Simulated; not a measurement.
**CaBeAlZn: random occupations of a lattice**

The task, for CaBeAlZn: see how the arrangement of the elements on one lattice changes energy, volume and gap.

All numbers below are computed with an electronic-structure code (DFT PBE, scalar-relativistic, plane waves, PAW).

1 further run of the same task is left out (it didn't finish).

### 1 The structure to begin with

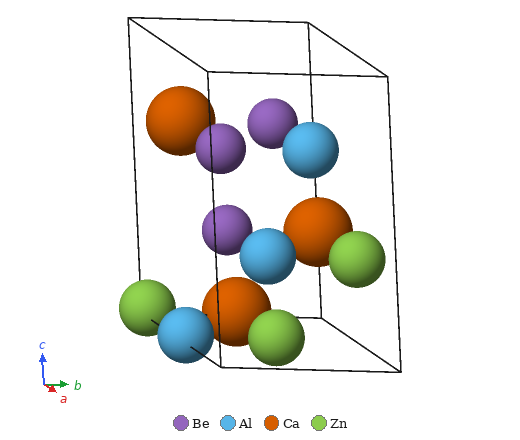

Start, viewed slightly off an axis; beryllium purple, aluminium blue, calcium orange, zinc green. Each atom of the cell is drawn once.

The sites of an ideal bcc lattice, at a guessed lattice constant, take 3 Be, 3 Zn, 3 Al, 3 Ca (sublattices apart by semicolons), with a shake of 0.02 Å. Warren-Cowley parameters of the first shell (negative: unlike neighbours preferred): Al-Be -0.83, Al-Ca +0.67, Al-Zn -0.50, Be-Ca -0.83, Be-Zn +0.67, Ca-Zn -0.50. In a cell this small the draw can fall short of the order aimed at.

Structure file:

```
Be Al Ca Zn
1.0
    -3.44541   -3.44541    3.44541
    -3.44541    3.44541   -3.44541
     1.72271   -5.16812   -5.16812
Be Al Ca Zn
3 3 3 3
Cartesian
  -1.7603 -1.7028 -5.1988
  -1.7294 -5.1641 -1.7158
  -1.6925 -1.7166 -1.7070
  -3.4424 -3.4587 -3.4570
  -3.4358 -3.4489 -0.0077
  -5.1557 1.7212 -1.7337
  0.0127 -3.4253 -3.4678
  -3.4325 0.0090 -3.4512
  -0.0153 -3.4535 -6.8644
  -5.1388 -1.7108 -1.7181
  -3.4548 -0.0154 0.0014
  -0.0247 -0.0138 -0.0132
```

### 2 Relaxing on a coarse mesh

A cheap relaxation: coarse mesh, no symmetry, loose thresholds.

File input.yaml:

```yaml
crystal:
  lattice:
    - [-3.44541152, -3.44541152, 3.44541152]
    - [-3.44541152, 3.44541152, -3.44541152]
    - [1.72270576, -5.16811728, -5.16811728]
  atoms:
    - { symbol: Be, position: [0.1687056629, 0.6760512699, 0.6677035347] }
    - { symbol: Be, position: [0.6675888937, 0.1671620045, 0.6656055401] }
    - { symbol: Be, position: [0.3291251664, 0.3277240281, 0.3312251332] }
    - { symbol: Al, position: [0.6669521299, 0.6667010652, 0.6690750391] }
    - { symbol: Al, position: [0.8319036762, 0.3325206902, 0.3344195728] }
    - { symbol: Al, position: [0.4978070046, 0.9991921615, 0.0012052519] }
    - { symbol: Ca, position: [0.1618036447, 0.1679639712, 0.6668900626] }
    - { symbol: Ca, position: [0.3303086222, 0.832453177, 0.3330235992] }
    - { symbol: Ca, position: [0.0042865733, 0.4992676095, 0.998225178] }
    - { symbol: Zn, position: [0.8281457329, 0.8292068844, 0.3317288133] }
    - { symbol: Zn, position: [0.502922856, 0.5004820743, 0.0013551816] }
    - { symbol: Zn, position: [0.0042805709, 0.0041918177, 0.0026173166] }
  symmetry: { detect: false }
basis:
  ecutwfc: 420
kpoints:
  mp_grid: { grid: [3, 3, 2], shift: [0.0, 0.0, 0.5] }
hamiltonian:
  xc: pbe
scf:
  occupations: { method: gaussian, width: 0.1 }
  lower_state_search: "off"
output:
  forces: true
  stress: true
  eigenvalues: true
relax:
  adjacent_minimum: "off"
  f_tol: 0.04
  max_steps: 50
  cell: { stress_tol: 0.3 }
```

Command:

```console
$ dft run input.yaml --threads 4 --pin off --max-ram 9216MiB --backend cpu --events-out ev --progress --plain --runs-dir out
```

Log, shortened:

```text
Warning: RAYON_NUM_THREADS=4 ignored (pool sized by the plan → 4); use --threads N
[...]
Pseudopotentials: kind: paw
Pseudopotential: Be, paw, valence charge 2, recommended cutoff 420 eV (normal), Be.paw
Pseudopotential: Al, paw, valence charge 3, recommended cutoff 420 eV (normal), Al.paw
Pseudopotential: Ca, paw, valence charge 10, recommended cutoff 420 eV (normal), Ca.paw
Pseudopotential: Zn, paw, valence charge 12, recommended cutoff 420 eV (normal), Zn.paw
Functional definition: PBE
[...]
Crystal: 12 atoms, lattice volume = 245.400 Å³
Basis set: ecut = 420 eV, 4769 PW (Γ), exchange–correlation on 80×80×108 points (8 copies of the dense FFT grid, shifted against one another)
[...]
relax step  10: F+E_penalty+E_count = -17297.84514333 eV  Δ(F+E_penalty+E_count) = -2.617e-1 eV  max|allowed force component| = 2.369e-1 eV/Å  Δτ_max = 0.1956 Å  P = +0.254 GPa  Ω = 231.640 Å³  energy of the carried Pulay correction = +2.775e-3 eV  (9 SCF iters, dr2 threshold 1.20e-6 eV, accepted)
[...]
relax step  13: F+E_penalty+E_count = -17298.50394353 eV  Δ(F+E_penalty+E_count) = -2.357e-1 eV  max|allowed force component| = 5.514e-1 eV/Å  Δτ_max = 0.1981 Å  P = -0.000 GPa  Ω = 229.701 Å³  energy of the carried Pulay correction = +3.180e-3 eV  (9 SCF iters, dr2 threshold 1.20e-6 eV, accepted)
relax step  14: F+E_penalty+E_count = -17298.82332011 eV  Δ(F+E_penalty+E_count) = -3.194e-1 eV  max|allowed force component| = 3.591e-1 eV/Å  Δτ_max = 0.2000 Å  P = +0.126 GPa  Ω = 228.296 Å³  energy of the carried Pulay correction = +3.474e-3 eV  (9 SCF iters, dr2 threshold 1.20e-6 eV, accepted)
```

### 3 More of the same log: elements placed on the bcc lattice with unlike neighbours

Output, continued:

```text
relax step  15: F+E_penalty+E_count = -17298.89272693 eV  Δ(F+E_penalty+E_count) = -6.941e-2 eV  max|allowed force component| = 2.942e-1 eV/Å  Δτ_max = 0.1951 Å  P = +0.374 GPa  Ω = 227.565 Å³  energy of the carried Pulay correction = +3.628e-3 eV  (9 SCF iters, dr2 threshold 1.20e-6 eV, accepted)
relax step  16: F+E_penalty+E_count = -17298.96606103 eV  Δ(F+E_penalty+E_count) = -7.333e-2 eV  max|allowed force component| = 1.628e-1 eV/Å  Δτ_max = 0.1876 Å  P = +0.125 GPa  Ω = 226.652 Å³  energy of the carried Pulay correction = +3.822e-3 eV  (8 SCF iters, dr2 threshold 1.20e-6 eV, accepted)
relax step  17: F+E_penalty+E_count = -17298.97574672 eV  Δ(F+E_penalty+E_count) = -9.686e-3 eV  max|allowed force component| = 1.136e-1 eV/Å  Δτ_max = 0.1278 Å  P = -0.145 GPa  Ω = 227.770 Å³  energy of the carried Pulay correction = +3.585e-3 eV  (9 SCF iters, dr2 threshold 1.20e-6 eV, accepted)
relax step  18: F+E_penalty+E_count = -17298.99216893 eV  Δ(F+E_penalty+E_count) = -1.642e-2 eV  max|allowed force component| = 6.246e-2 eV/Å  Δτ_max = 0.0411 Å  P = -0.043 GPa  Ω = 227.283 Å³  energy of the carried Pulay correction = +3.688e-3 eV  (8 SCF iters, dr2 threshold 1.20e-6 eV, accepted)
relax step  19: F+E_penalty+E_count = -17298.99468863 eV  Δ(F+E_penalty+E_count) = -2.520e-3 eV  max|allowed force component| = 4.488e-2 eV/Å  Δτ_max = 0.0556 Å  P = -0.020 GPa  Ω = 227.080 Å³  energy of the carried Pulay correction = +3.731e-3 eV  (8 SCF iters, dr2 threshold 2.44e-7 eV, accepted)
relax step  20: F+E_penalty+E_count = -17298.99648216 eV  Δ(F+E_penalty+E_count) = -1.794e-3 eV  max|allowed force component| = 1.688e-2 eV/Å  Δτ_max = 0.0247 Å  P = +0.011 GPa  Ω = 226.933 Å³  energy of the carried Pulay correction = +3.762e-3 eV  (7 SCF iters, dr2 threshold 1.26e-7 eV, accepted)
relax step  21: F+E_penalty+E_count = -17298.99835616 eV  Δ(F+E_penalty+E_count) = -1.874e-3 eV  max|allowed force component| = 1.785e-2 eV/Å  Δτ_max = 0.0535 Å  P = +0.019 GPa  Ω = 226.850 Å³  energy of the carried Pulay correction = +3.780e-3 eV  (10 SCF iters, accepted)
relax step  22: F+E_penalty+E_count = -17299.00829461 eV  Δ(F+E_penalty+E_count) = -9.938e-3 eV  max|allowed force component| = 7.159e-2 eV/Å  Δτ_max = 0.1952 Å  P = +0.014 GPa  Ω = 226.551 Å³  energy of the carried Pulay correction = +3.843e-3 eV  (12 SCF iters, accepted)
relax step  23: F+E_penalty+E_count = -17299.01589904 eV  Δ(F+E_penalty+E_count) = -7.604e-3 eV  max|allowed force component| = 1.543e-1 eV/Å  Δτ_max = 0.1960 Å  P = +0.011 GPa  Ω = 226.117 Å³  energy of the carried Pulay correction = +3.935e-3 eV  (9 SCF iters, dr2 threshold 3.20e-7 eV, accepted)
relax step  24: F+E_penalty+E_count = -17299.01442255 eV  Δ(F+E_penalty+E_count) = +1.476e-3 eV  max|allowed force component| = 1.624e-1 eV/Å  Δτ_max = 0.1918 Å  P = -0.015 GPa  Ω = 225.751 Å³  energy of the carried Pulay correction = +4.013e-3 eV  (7 SCF iters, dr2 threshold 1.20e-6 eV, rejected (line search))
relax step  25: F+E_penalty+E_count = -17299.02703787 eV  Δ(F+E_penalty+E_count) = -1.114e-2 eV  max|allowed force component| = 2.675e-2 eV/Å  Δτ_max = 0.0959 Å  P = +0.017 GPa  Ω = 225.868 Å³  energy of the carried Pulay correction = +3.988e-3 eV  (10 SCF iters, accepted)
relax step  26: F+E_penalty+E_count = -17299.02723874 eV  Δ(F+E_penalty+E_count) = -2.009e-4 eV  max|allowed force component| = 3.088e-2 eV/Å  Δτ_max = 0.0974 Å  P = -0.003 GPa  Ω = 225.702 Å³  energy of the carried Pulay correction = +4.023e-3 eV  (9 SCF iters, accepted)
relax step  27: F+E_penalty+E_count = -17299.05198965 eV  Δ(F+E_penalty+E_count) = -2.475e-2 eV  max|allowed force component| = 3.178e-2 eV/Å  Δτ_max = 0.0000 Å  P = +0.155 GPa  Ω = 225.702 Å³  stress off target by 4.51e-1 GPa  SCF on the basis re-selected at this cell (its energy is not comparable with the rows above)  (8 SCF iters)
relax step  28: F+E_penalty+E_count = -17299.05377079 eV  Δ(F+E_penalty+E_count) = -1.781e-3 eV  max|allowed force component| = 1.701e-2 eV/Å  Δτ_max = 0.0402 Å  P = +0.013 GPa  Ω = 226.374 Å³  energy of the carried Pulay correction = -1.655e-4 eV  (6 SCF iters, dr2 threshold 5.08e-7 eV, accepted)
Basis set: ecut = 420 eV, 4421 PW (Γ), exchange–correlation on 90×90×90 points (8 copies of the dense FFT grid, shifted against one another)
iter 1 solved again at ethr=1.75e-6 eV; its pass at ethr=3.10e-3 eV (dr2=1.42e-3 eV) is discarded
SCF iter   1: F=—  HF=-17299.053858 eV  |F-HF|=—  |Δ(HF+E_count)|=         —  Δρ=1.07e-4  dr2=9.02e-7  ethr=1.75e-6  ⟨swp⟩=2.8  Hψ=3448  notcnv=0
eigensolver tolerance schedule: the retry pair's looser diagonalisation over-reported the residual by 1572.02 of it (diagonalisation noise at 8.02 of the residual, at the tolerance the schedule requests for it); recorded, not acted on — ethr = c·dr2/N_el stays at c = 1.0e-1
preconditioner: auto → Resta (q_TF=auto, 2.299 Å⁻¹)  ε∞=7.1  [insulator: Δε(μ)=0.126 eV  Ē_g=7.526 eV  σ=0.100 eV  W_gap=0.60  n_scr=46 (ndim 8)  ℏωp=18.6 eV  f_vac=0.000  D(μ)=3.78/eV (n_scr^D=20)  ε∞_Penn≈7.1]
SCF iter   2: F=—  HF=-17299.053932 eV  |F-HF|=—  |Δ(HF+E_count)|=   7.41e-5  Δρ=5.46e-5  dr2=3.50e-7  ethr=1.11e-9  ⟨swp⟩=2.0  Hψ=825  notcnv=0
SCF iter   3: F=—  HF=-17299.053969 eV  |F-HF|=—  |Δ(HF+E_count)|=   3.72e-5  Δρ=2.22e-5  dr2=9.26e-8  ethr=4.32e-10  ⟨swp⟩=2.0  Hψ=621  notcnv=0
SCF iter   4: F=—  HF=-17299.053976 eV  |F-HF|=—  |Δ(HF+E_count)|=   7.02e-6  Δρ=2.96e-6  dr2=7.44e-9  ethr=1.14e-10  ⟨swp⟩=2.2  Hψ=718  notcnv=0
SCF iter   5: F=-17299.053976 eV  HF=-17299.053976 eV  |F-HF|=2.70e-9  |Δ(HF+E_count)|=   1.05e-7  Δρ=9.43e-7  dr2=1.35e-9  ethr=5.33e-12  ⟨swp⟩=6.7  Hψ=1829  notcnv=0
SCF 29 converged in 5 iterations: F = -17299.053976 eV  dr2 = 1.35e-9
relax step  29: F+E_penalty+E_count = -17299.05397621 eV  Δ(F+E_penalty+E_count) = -2.054e-4 eV  max|allowed force component| = 1.700e-2 eV/Å  Δτ_max = 0.0000 Å  P = +0.014 GPa  Ω = 226.374 Å³  stress off target by 1.45e-1 GPa  SCF on the basis re-selected at this cell (its energy is not comparable with the rows above)  (5 SCF iters)
basis re-selected at this cell: Δ(F+E_penalty+E_count) = -2.054e-4 eV, ΔP = +0.001 GPa vs the last step (what re-selecting the basis moved, of the pressure what is left beyond the Pulay correction that the steps carried, after the strain that the cell walked since its last selection, with what the two solves' SCF thresholds leave and, on support functions, any second-order correction that the steps lacked; it is no measure of the basis error at this ecutwfc). The dense FFT grid was sized anew with the basis: this SCF ran on 45×45×45 points, the steps before it on 40×45×45, so part of this shift can come from that change (see relax.cell in the input reference). This SCF's stress stands 1.45e-1 GPa from its target on what of the cell is left free (relax.cell.stress_tol is 3.00e-1 GPa) and its largest allowed force component is 1.70e-2 eV/Å (relax.f_tol is 4.00e-2 eV/Å): within both
SCF converged after 5 iterations
Free energy (F): -17299.053976 eV
Harris-Foulkes:  -17299.053976 eV  (|F-HF|=2.70e-9)
Internal energy: -17299.035055 eV  (E = F + TS)
E sigma→0 (E₀):  -17299.044515 eV
Entropy (-TS):   -0.018922 eV (-1.577 meV/atom)
Fermi energy:    7.297537 eV
--- Per-component energies (eV) ---
  E_band       = -355.230015
  E_kinetic    = 1349.615494
  E_local      = -8539.650208  (includes V_loc(G=0)·N_el)
  E_nonlocal   = 2063.223573
  E_hartree    = 3481.595776
  E_xc         = -999.775626
  E_vxc        = -815.820198  (∫ρ·V_xc dr)
  E_paw        = -9625.418646  (= ΣΔE_a)
  E_vpaw       = -1375.788553  (= ΣTr[D̂ρ^β])
  E_aug_tail   = -0.001108  (compensation charges beyond the density's cutoff)
  E_ewald      = -5028.624309
  E_smearing   = -0.018922  (= −TS)
  E_closure    = -0.000000  (closes the sum)
  Σ components = -17299.053976   (vs F -17299.053976, Δ=0.00e0)
--- Forces (eV/Å), atoms counted from 1 ---
  atom   1  Be     0.00206335     0.00680718     0.00956696
  atom   2  Be    -0.00723186    -0.00709524     0.01510318
  atom   3  Be    -0.00505299     0.01095927    -0.00593578
  atom   4  Al     0.01338311     0.01700130    -0.00881853
  atom   5  Al    -0.00381551    -0.00979492    -0.00017444
  atom   6  Al     0.00476551    -0.00687350    -0.00742192
  atom   7  Ca    -0.00815349     0.00334930    -0.00364736
  atom   8  Ca     0.00130716    -0.00179378     0.00155103
  atom   9  Ca     0.00555447    -0.01239464    -0.00569544
  atom  10  Zn    -0.00419290    -0.00282610    -0.01028395
  atom  11  Zn     0.00287553    -0.00713313     0.00787832
  atom  12  Zn    -0.00149936     0.00979560     0.00787780
  max |Σ_I F_I| component: 3.01e-6 eV/Å
--- Stress (GPa, compression-positive) ---
        0.053459      -0.004760      -0.031738
       -0.004760       0.015432       0.135173
       -0.031738       0.135173      -0.026438
  P = ⅓ Tr σ = 0.0142 GPa (0.142 kbar)
--- Band table (eV; the first three rows and the last of 9) ---
  k-point 0: bands = ["-33.6001", "-33.5953", "-33.5433", "-14.6849", "-14.6723", "-14.6618", "-14.6512", "-14.6375", "-14.6294", "-14.6153", "-14.5993", "-14.5711", "-1.2834", "-0.2094", "-0.1482", "-0.0982", "-0.0825", "-0.0387", "-0.0196", "0.0053", "0.0182", "0.0510", "0.0608", "0.2182", "0.2497", "0.2956", "0.3189", "0.3613", "0.7803", "2.4412", "3.0233", "3.0918", "3.6604", "3.9813", "4.9515", "5.3709", "5.4873", "5.7250", "6.0987", "6.3854", "6.7888", "7.5746", "7.9750", "8.1575", "8.6909", "9.0820", "9.8067", "10.0486", "10.3947", "10.5923", "10.7700", "11.0354", "11.1626"]
  k-point 1: bands = ["-33.5999", "-33.5952", "-33.5436", "-14.6950", "-14.6773", "-14.6553", "-14.6483", "-14.6412", "-14.6216", "-14.6061", "-14.5970", "-14.5823", "-1.0249", "-0.2148", "-0.1374", "-0.1130", "-0.0792", "-0.0296", "-0.0095", "0.0019", "0.0157", "0.0622", "0.0939", "0.1979", "0.2353", "0.3203", "0.3403", "0.3747", "0.7786", "1.7605", "2.2029", "3.0623", "3.6340", "4.2053", "5.2110", "5.6120", "5.7917", "5.9672", "6.3839", "6.8037", "7.1892", "7.6747", "8.2090", "8.5224", "8.7690", "9.1171", "9.5959", "9.7691", "9.9934", "10.3421", "10.5321", "10.8440", "11.1654"]
  k-point 2: bands = ["-33.5999", "-33.5951", "-33.5436", "-14.6905", "-14.6753", "-14.6612", "-14.6520", "-14.6404", "-14.6221", "-14.6076", "-14.5967", "-14.5782", "-1.0311", "-0.2467", "-0.1356", "-0.1094", "-0.0739", "-0.0309", "-0.0153", "0.0055", "0.0161", "0.0549", "0.0669", "0.2117", "0.2590", "0.3293", "0.3404", "0.3756", "1.0708", "1.2545", "2.5661", "3.0135", "3.5141", "4.3106", "4.8684", "5.6862", "5.9048", "6.3426", "6.4188", "6.6819", "6.8703", "7.7251", "8.1667", "8.5603", "8.8294", "9.2235", "9.6302", "9.8541", "9.9900", "10.1639", "10.4265", "10.6837", "11.0147"]
  k-point 8: bands = ["-33.5999", "-33.5955", "-33.5432", "-14.6849", "-14.6773", "-14.6634", "-14.6514", "-14.6369", "-14.6275", "-14.6179", "-14.5984", "-14.5692", "-0.9561", "-0.2325", "-0.1586", "-0.1045", "-0.0546", "-0.0332", "-0.0104", "0.0090", "0.0295", "0.0584", "0.0782", "0.2218", "0.2615", "0.2983", "0.3234", "0.3637", "0.9258", "1.2401", "2.7093", "3.2375", "3.7280", "4.1276", "4.8625", "4.9966", "5.8091", "5.8963", "6.6802", "6.9095", "7.5371", "7.7603", "8.0265", "8.4289", "8.9366", "9.1450", "9.2983", "9.8305", "10.0681", "10.1571", "10.4681", "10.7308", "10.9755"]
--- Relaxed structure (27 steps of the walk, 26 accepted, 2 SCFs on fresh bases) ---
  F+E_penalty+E_count = -17299.05397621 eV   max|allowed force component| = 1.700e-2 eV/Å   (the final SCF, on the basis selected at the relaxed cell)
  cell:  # Å, volume = 226.3742 Å³
    - [-2.840683086208502, -3.587895851333005, 3.8736779105954633]
    - [-3.46668041536501, 3.5826403593586496, -4.504930731726327]
    - [1.0994596405644632, -4.236395746064456, -4.98595073749793]
  atoms:
    - { symbol: Be, position: [0.15291876665474047, 0.6266418217305134, 0.6857260744337454] }
    - { symbol: Be, position: [0.703757476613379, 0.3331129575033782, 0.5877969149537762] }
    - { symbol: Be, position: [0.4118018824029842, 0.3644368129483127, 0.31743610682323875] }
    - { symbol: Al, position: [0.526702934256167, 0.5935432167474699, 0.6272558865408554] }
    - { symbol: Al, position: [1.0402017018397307, 0.3859937522056304, 0.39750693477387883] }
    - { symbol: Al, position: [0.5956946110097506, 0.9687850719655985, -0.17943017232577385] }
    - { symbol: Ca, position: [0.13645858601981437, 0.07295488220690854, 0.7130480279142917] }
    - { symbol: Ca, position: [0.4492591415096552, 0.9237132129107795, 0.3024277219959659] }
    - { symbol: Ca, position: [-0.19924560770775085, 0.4779251669719147, 0.9990350268603905] }
    - { symbol: Zn, position: [0.8666271098984214, 0.6885869918014489, 0.390972679900546] }
    - { symbol: Zn, position: [0.3251834907831029, 0.516473119026102, -0.00013509060499471148] }
    - { symbol: Zn, position: [-0.015529559579995522, 0.05074974748194473, 0.16143411183407916] }
```

Run time: 4.6 min. Hardware: 4 threads of Intel Xeon at 2.50GHz (Skylake/Cascade Lake), shared host; peak memory 0.68 GiB.

Relaxation path:

```csv
step,energy from step 1 (eV/cell),largest force component (eV/Å),pressure (GPa),volume (Å³)
1,0.0000,0.9433,-4.19,245.40
2,-1.0671,0.5490,-1.06,223.98
3,-1.5519,0.5675,2.83,210.05
4,-1.9046,0.5589,1.86,214.44
5,-2.2553,0.2963,0.84,220.60
6,-2.5435,0.3936,0.71,226.35
7,-2.7825,0.4228,0.11,230.42
8,-3.0241,0.2323,-0.16,231.99
9,-3.2511,0.2553,0.19,231.88
10,-3.5128,0.2369,0.25,231.64
11,-3.7311,0.3487,0.51,230.93
12,-3.9359,0.3905,0.28,230.46
13,-4.1716,0.5514,0.00,229.70
14,-4.4910,0.3591,0.13,228.30
15,-4.5604,0.2942,0.37,227.57
16,-4.6337,0.1628,0.12,226.65
17,-4.6434,0.1136,-0.15,227.77
18,-4.6598,0.0625,-0.04,227.28
19,-4.6623,0.0449,-0.02,227.08
20,-4.6641,0.0169,0.01,226.93
21,-4.6660,0.0179,0.02,226.85
22,-4.6760,0.0716,0.01,226.55
23,-4.6836,0.1543,0.01,226.12
24x,-4.6821,0.1624,-0.02,225.75
25,-4.6947,0.0267,0.02,225.87
26,-4.6949,0.0309,0.00,225.70
27,-4.7196,0.0318,0.16,225.70
28,-4.7214,0.0170,0.01,226.37
29,-4.7216,0.0170,0.01,226.37
```

Step 1 is the start. Steps 27, 29 repeat the geometry before on a plane-wave basis chosen anew for that cell, so the energy can jump there without any move; the table keeps such jumps. 1 step was tried and not accepted (marked x).

| input's cell | before | after | change |
| --- | --- | --- | --- |
| a (Å) | 5.968 | 5.996 | +0.5 % |
| b (Å) | 5.968 | 6.719 | +12.6 % |
| c (Å) | 7.509 | 6.634 | -11.6 % |
| α (°) | 97.61 | 85.53 | -12.08° |
| β (°) | 97.61 | 100.48 | +2.87° |
| γ (°) | 109.47 | 120.52 | +11.05° |
| volume (Å³/atom) | 20.45 | 18.86 | -7.8 % |

The atom that moved most is Al6, by 1.50 Å, apart from the change of the cell.

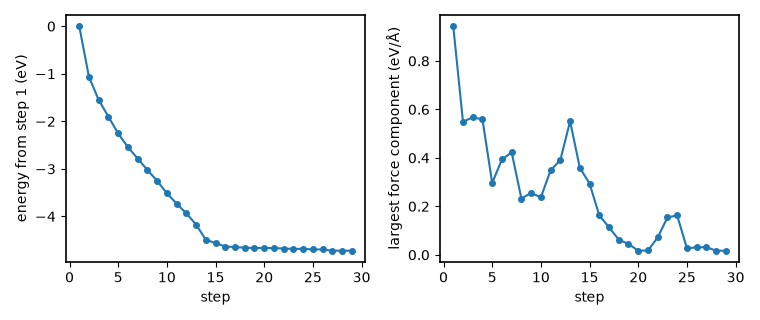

How energy and force went from step to step.

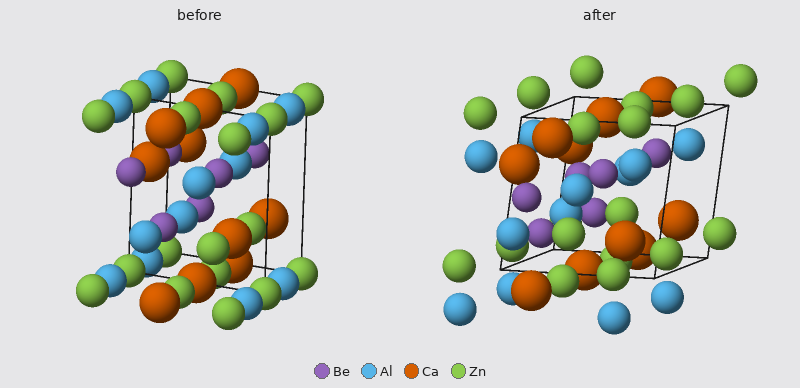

Before and after, at one scale, seen slightly off an axis. 2×1×1 cells are drawn; atoms on the faces stand again on the opposite ones.

[end of part 1 of 3]
